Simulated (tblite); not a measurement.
**Energy and gradient calculation, with input and output: CH5NSSi**

- system: CH5NSSi, SMILES [SiH3]N=CS
- method: GFN2-xTB, R-SCC (tblite 0.8.0)

A bond length was changed on purpose from its optimised value.

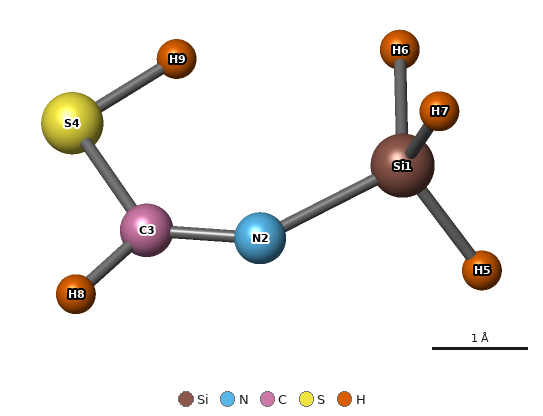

*The structure (ball-and-stick view, seen at a tilt; atoms are numbered from 1 in the order of the input).*

Bond lengths as drawn: C–H 1.09 Å, C–N 1.24 Å, C–S 1.77 Å, H–S 1.33 Å, H–Si 1.46 to 1.70 Å and N–Si 1.72 Å.

### Input (script.py)
```python
import json
import numpy as np
from tblite.interface import Calculator

symbols = ["Si", "N", "C", "S", "H", "H", "H", "H", "H"]
numbers = np.array([14, 7, 6, 16, 1, 1, 1, 1, 1])
positions = np.array([  # bohr
    [-0.194158, 1.914648, -1.870944],
    [0.352672, -1.274889, -1.625507],
    [0.537072, -2.931385, 0.016892],
    [0.276006, -2.646716, 3.335724],
    [-2.375167, 2.043489, -3.547131],
    [-0.839719, 3.455931, 0.863491],
    [2.151691, 2.885400, -2.940491],
    [0.911105, -4.889141, -0.471130],
    [-0.145762, -0.165884, 3.385272],
])

xtb = Calculator("GFN2-xTB", numbers, positions, charge=0, uhf=0)
xtb.set("verbosity", 0)
xtb.set("accuracy", 0.1)
res = xtb.singlepoint()

print(f"total energy: {res.get('energy') * 27.211386:.8f} eV")
eps = np.atleast_2d(res.get("orbital-energies")) * 27.211386
occ = np.atleast_2d(res.get("orbital-occupations"))
filled = occ.sum(axis=0) if eps.shape[0] == 1 else occ[0]
homo = np.nonzero(filled > 0.5)[0].max()
print("  MO   occupation   energy/eV")
for i in range(max(0, homo - 4), min(eps.shape[1], homo + 5)):
    print(f"{i + 1:4d} {filled[i]:10.4f} {eps[0, i]:12.4f}")
mu = res.get("dipole") * 2.541746
print(f"|mu|: {np.linalg.norm(mu):.4f} D, components " + " ".join(f"{c:.4f}" for c in mu))
q = res.get("charges")
g = res.get("gradient")
print("atom     charge      dE/dx        dE/dy        dE/dz   (Eh/bohr)")
for i, s in enumerate(symbols):
    print(f"{s:<2}{i + 1:<3} {q[i]:9.4f} {g[i, 0]:12.7f} {g[i, 1]:12.7f} {g[i, 2]:12.7f}")
print(f"gradient norm {np.linalg.norm(g):.6f} Eh/bohr")
out = {k: np.asarray(res.get(k)).tolist() for k in ("energy", "gradient", "charges", "dipole", "orbital-energies", "orbital-occupations")}
out.update(symbols=symbols, positions=(positions * 0.529177210903).tolist())
json.dump(out, open("results.json", "w"))
```

Run on 1 thread of Intel Xeon @ 2.50GHz (Skylake/Cascade Lake), 189 GiB of memory available, shared host.

Launch command:
```bash
python script.py
```

### Log
```
total energy: -342.32275928 eV
  MO   occupation   energy/eV
   8     2.0000     -12.7253
   9     2.0000     -11.8107
  10     2.0000     -11.5163
  11     2.0000     -10.9449
  12     2.0000     -10.5541
  13     0.0000      -7.4071
  14     0.0000      -5.9260
  15     0.0000      -5.0459
  16     0.0000      -4.7799
|mu|: 0.8847 D, components -0.0442 0.7051 -0.5326
atom     charge      dE/dx        dE/dy        dE/dz   (Eh/bohr)
Si1      0.4815    0.0054897   -0.0124956   -0.0243001
N 2     -0.2994    0.0008329   -0.0039677   -0.0001525
C 3      0.1221   -0.0001267    0.0015018   -0.0028509
S 4     -0.2092   -0.0000769   -0.0000703    0.0015721
H 5     -0.0832    0.0001163   -0.0006789   -0.0019666
H 6     -0.1608   -0.0069785    0.0165446    0.0288251
H 7     -0.0837    0.0006584   -0.0005750   -0.0018050
H 8      0.0585   -0.0000648    0.0000017    0.0002163
H 9      0.1743    0.0001495   -0.0002605    0.0004616
gradient norm 0.044364 Eh/bohr
```

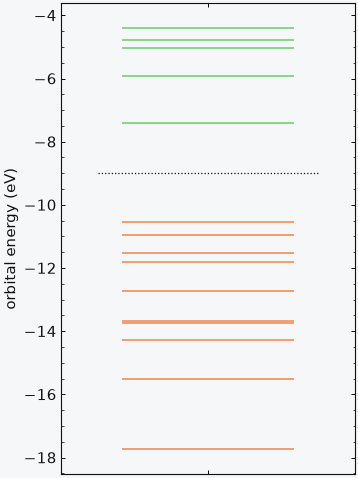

*Orbital energies near the frontier; the dotted line parts filled from empty levels, and levels within 0.02 eV of each other stand side by side.*

Highest filled −10.55 eV, lowest empty −7.41 eV, 3.14 eV apart.

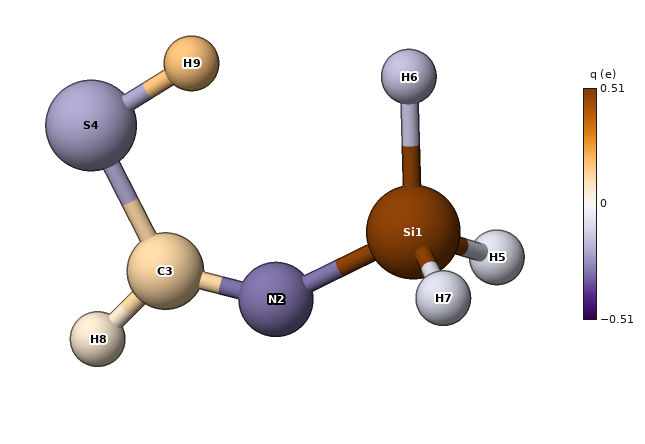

*Mulliken charges, as the colour of each atom (ball-and-stick view, seen at a tilt; atoms are numbered from 1 in the order of the input).*

By element: Si +0.48, N −0.30, C +0.12, S −0.21 and H −0.16 to +0.17 e.

### Key numbers

| quantity | value |
| --- | --- |
| outcome | converged |
| total energy | −12.580129 hartree |
| basis functions | 31 |
| largest force | 1.746 eV/Å |
| HOMO | −10.55 eV |
| LUMO | −7.41 eV |
| dipole moment | 0.88 D |
| peak memory | 0.067 GiB |

The tblite run behind this (9 atoms in its input) took 0.29 s on one thread of Intel Xeon at 2.5 GHz (Skylake/Cascade Lake). The machine was shared with other jobs, which can slow a run.
